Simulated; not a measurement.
# Density of states of liquid mixture of dimethylformamide and H₂O at 300 K

Liquid mixture of dimethylformamide and H₂O at 300 K. The cell, 102 atoms, is a snapshot of molecular dynamics with a classical force field. Computed with PBE (a plane-wave cutoff of 420 eV and the Γ point alone). The curves show what each element contributes.

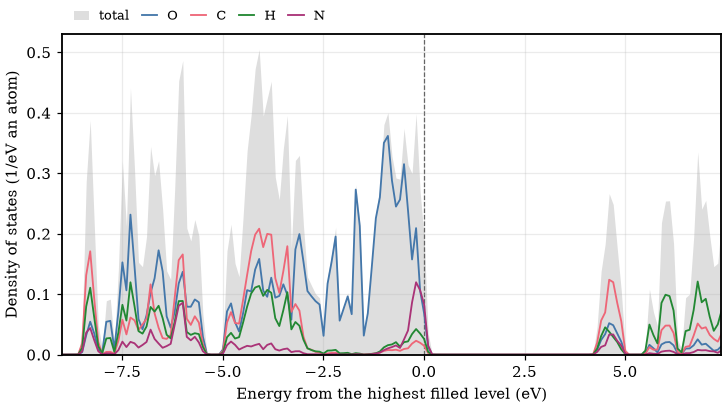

The gap between the highest filled and the lowest empty level is 4.4 eV. Only the Γ point was run; other k-points may narrow this a little. The uppermost 1.5 eV of filled states are mostly O p (about 80 %). In the first eV above the gap, C p has the largest share (about 40 %). The coloured curves come from projections on atomic orbitals, which miss part of the empty states. PBE as a rule gives too small a gap. Another cell of the same composition would give somewhat different levels, above all at the edges of the gap, where single levels can stand apart from the rest.

Run time: 8.3 s on 4 threads of Arm Neoverse V2, shared host (SCF and DOS, PBE+D3(BJ), H63C15N5O19, 102 atoms, k-mesh 1×1×1, cutoff 420 eV).
